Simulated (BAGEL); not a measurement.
# B3LYP/cc-pVDZ (density fitting with qzvpp-jkfit) run of [HO3S2]− (SMILES O=S(=O)(O)[S-])

Aim: the energy change on altering one bond length of [HO3S2]− at B3LYP/cc-pVDZ (density fitting with qzvpp-jkfit), from 2 runs. 

The calculation is run with BAGEL 1.2.2.

**1. Starting point**

[HO3S2]− has 6 atoms, charge -1, and is taken as a singlet. As SMILES, `O=S(=O)(O)[S-]`. The shape is that of a GFN2-xTB optimisation.

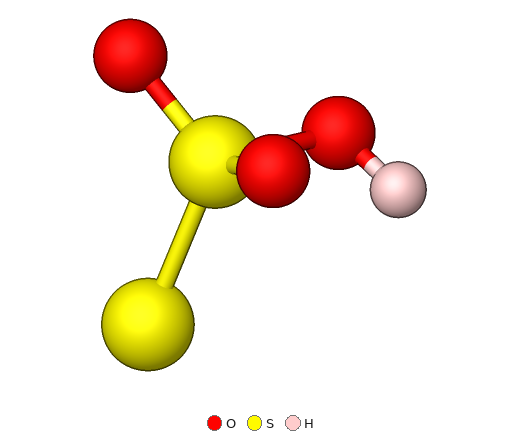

The structure, seen from a chosen angle (oxygen red, sulfur yellow, hydrogen pink).

**2. The energy at B3LYP/cc-pVDZ (density fitting with qzvpp-jkfit)**

Contents of job.json:

```json
{ "bagel" : [

{
  "title" : "molecule",
  "basis" : "cc-pvdz.json",
  "df_basis" : "qzvpp-jkfit",
  "angstrom" : true,
  "geometry" : [
    { "atom" : "O", "xyz" : [       1.140570,      -0.381530,       0.929200 ] },
    { "atom" : "S", "xyz" : [       0.153530,      -0.376080,      -0.141010 ] },
    { "atom" : "O", "xyz" : [      -0.473600,      -1.645330,      -0.425890 ] },
    { "atom" : "O", "xyz" : [      -1.064050,       0.572270,       0.476920 ] },
    { "atom" : "S", "xyz" : [       0.772570,       0.583310,      -1.725560 ] },
    { "atom" : "H", "xyz" : [      -0.529020,       1.247360,       0.886340 ] }
  ]
},

{
  "title" : "ks",
  "xc_func" : "b3lyp",
  "charge" : -1
},

{
  "title" : "print",
  "file" : "orbitals.molden",
  "orbitals" : true
}

]}
```

The basis set cc-pVDZ is read from a file made from the Basis Set Exchange's data (not shown).

Command:

```console
BAGEL_NUM_THREADS=1 BAGEL job.json > job.out
```

Output:

```text
* using 1 threads per process

  ===============================================================
  ===============================================================

  *** Geometry ***

  { "atom" : "O", "xyz" : [      2.155365,     -0.720987,      1.755934 ] },
  { "atom" : "S", "xyz" : [      0.290130,     -0.710688,     -0.266470 ] },
  { "atom" : "O", "xyz" : [     -0.894974,     -3.109223,     -0.804815 ] },
  { "atom" : "O", "xyz" : [     -2.010763,      1.081434,      0.901248 ] },
  { "atom" : "S", "xyz" : [      1.459946,      1.102296,     -3.260836 ] },
  { "atom" : "H", "xyz" : [     -0.999703,      2.357169,      1.674940 ] },

  Number of auxiliary basis functions:      505

  Since a DF basis is specified, we compute 2- and 3-index integrals:
    o Being stored without compression. Storage requirement is 0.028 GB

  Number of basis functions:       83
  Number of electrons      :       57

    * METHOD: MOLECULE                             0.21

  *** Kohn-Sham DFT ***

    * Removing 11843 points whose weight is below 1.00e-10
    * Grid points: 77593

  === Nuclear Repulsion ===
   330.5128596067

       - DIIS with orbital gradients will be used.

  === KS iteration (b3lyp / cc-pvdz.json) ===
      0       -968.30189629          0.15067505           0.32
      1       -961.59797218          0.18504431           0.33
      2       -961.12578722          0.16255984           0.44
      3      -1011.39018667          0.12264165           0.34
      4      -1021.36141137          0.04086784           0.32
      5      -1021.44510885          0.04087405           0.33
      6      -1022.67273193          0.00430340           0.31
      7      -1022.67520038          0.00301058           0.31
      8      -1022.68310760          0.00151351           0.36
      9      -1022.68540527          0.00015658           0.32
     10      -1022.68541339          0.00009792           0.35
     11      -1022.68541981          0.00004752           0.40
     12      -1022.68542178          0.00000964           0.34
     13      -1022.68542184          0.00000494           0.32
     14      -1022.68542184          0.00000381           0.35
     15      -1022.68542186          0.00000029           0.32
     16      -1022.68542186          0.00000011           0.43
     17      -1022.68542186          0.00000011           0.36
     18      -1022.68542186          0.00000003           0.33
     19      -1022.68542186          0.00000001           0.30
    * SCF iteration converged.

    * Permanent dipole moment:
           (    0.316384,    -0.627296,    -0.644239) a.u.

    * METHOD: KS                                   7.31

    * METHOD: PRINT                                0.01

  ===============================================================
```

Run time: 8.1 s. Hardware: 1 thread of Intel Xeon 6975P-C (Granite Rapids), shared host; peak memory 0.34 GiB.

**3. The distorted shape, same level**

Contents of input.json:

```json
{ "bagel" : [

{
  "title" : "molecule",
  "basis" : "cc-pvdz.json",
  "df_basis" : "qzvpp-jkfit",
  "angstrom" : "true",
  "geometry" : [
    { "atom" : "O", "xyz" : [       0.498555,      -1.191611,       0.437912 ] },
    { "atom" : "S", "xyz" : [      -0.488485,      -1.186161,      -0.632298 ] },
    { "atom" : "O", "xyz" : [      -1.115615,      -2.455411,      -0.917178 ] },
    { "atom" : "O", "xyz" : [      -1.706065,      -0.237811,      -0.014368 ] },
    { "atom" : "S", "xyz" : [       0.130555,      -0.226771,      -2.216848 ] },
    { "atom" : "H", "xyz" : [      -0.529020,       1.247360,       0.886340 ] }
  ]
},

{ "title" : "ks", "xc_func" : "b3lyp", "charge" : -1 },

{ "title" : "print", "file" : "orbitals.molden", "orbitals" : "true" }

]}
```

The basis set cc-pVDZ is read from a file made from the Basis Set Exchange's data (not shown).

Command:

```console
BAGEL_NUM_THREADS=1 BAGEL input.json > input.out
```

Output:

```text
* using 1 threads per process

  ===============================================================
  ===============================================================

  *** Geometry ***

  { "atom" : "O", "xyz" : [      0.942132,     -2.251818,      0.827534 ] },
  { "atom" : "S", "xyz" : [     -0.923103,     -2.241519,     -1.194870 ] },
  { "atom" : "O", "xyz" : [     -2.108207,     -4.640054,     -1.733215 ] },
  { "atom" : "O", "xyz" : [     -3.223996,     -0.449398,     -0.027152 ] },
  { "atom" : "S", "xyz" : [      0.246713,     -0.428535,     -4.189236 ] },
  { "atom" : "H", "xyz" : [     -0.999703,      2.357169,      1.674940 ] },

  Number of auxiliary basis functions:      505

  Since a DF basis is specified, we compute 2- and 3-index integrals:
    o Being stored without compression. Storage requirement is 0.028 GB

  Number of basis functions:       83
  Number of electrons      :       57

    * METHOD: MOLECULE                             0.19

  *** Kohn-Sham DFT ***

    * Removing 11097 points whose weight is below 1.00e-10
    * Grid points: 78339

  === Nuclear Repulsion ===
   325.9291422588

       - DIIS with orbital gradients will be used.

  === KS iteration (b3lyp / cc-pvdz.json) ===
      0       -968.63945989          0.14535608           0.30
      1       -965.35264643          0.15948168           0.30
      2       -963.97154800          0.15395184           0.41
      3      -1018.99162007          0.06024060           0.28
      4      -1016.12535744          0.06974942           0.28
      5      -1021.22982609          0.02666687           0.27
      6      -1021.80869108          0.02212995           0.29
      7      -1022.40835547          0.00928109           0.30
      8      -1022.40503858          0.01156996           0.29
      9      -1022.46257559          0.00693547           0.30
[... 35 lines of this table left out ...]
     45      -1022.50778447          0.00000003           0.28
     46      -1022.50778447          0.00000002           0.33
     47      -1022.50778447          0.00000002           0.33
     48      -1022.50778447          0.00000001           0.28
    * SCF iteration converged.

    * Permanent dipole moment:
           (   -0.037482,    -0.189852,     0.007927) a.u.

    * METHOD: KS                                  14.91

    * METHOD: PRINT                                0.01

  ===============================================================
```

It took 16 s on 1 thread of Intel Xeon 6975P-C (Granite Rapids), shared host; peak memory 0.35 GiB.

**4. Summary of results**

Level: B3LYP/cc-pVDZ (density fitting with qzvpp-jkfit).

| quantity | value |
| --- | --- |
| first shape: total energy | -1022.68542 Eh |
| first shape: HOMO energy | -0.87 eV |
| first shape: LUMO energy | 5.78 eV |
| first shape: HOMO–LUMO gap | 6.65 eV |
| distorted shape: total energy | -1022.50778 Eh |
| distorted shape: HOMO energy | -1.38 eV |
| distorted shape: LUMO energy | -0.36 eV |
| distorted shape: HOMO–LUMO gap | 1.02 eV |
| energy change with the O4–H6 bond stretched from 0.954 to 2.098 Å | 4.834 eV |

In words: One bond (distorted shape) is far stretched, which a spin-restricted single reference describes badly; a broken-symmetry solution may lie lower. With the O4–H6 bond stretched from 0.954 to 2.098 Å the energy rises by 4.83 eV (111 kcal/mol). The first shape isn't relaxed at this level, so the change isn't measured from a minimum. A restricted reference can't describe the breaking bond well at this length.
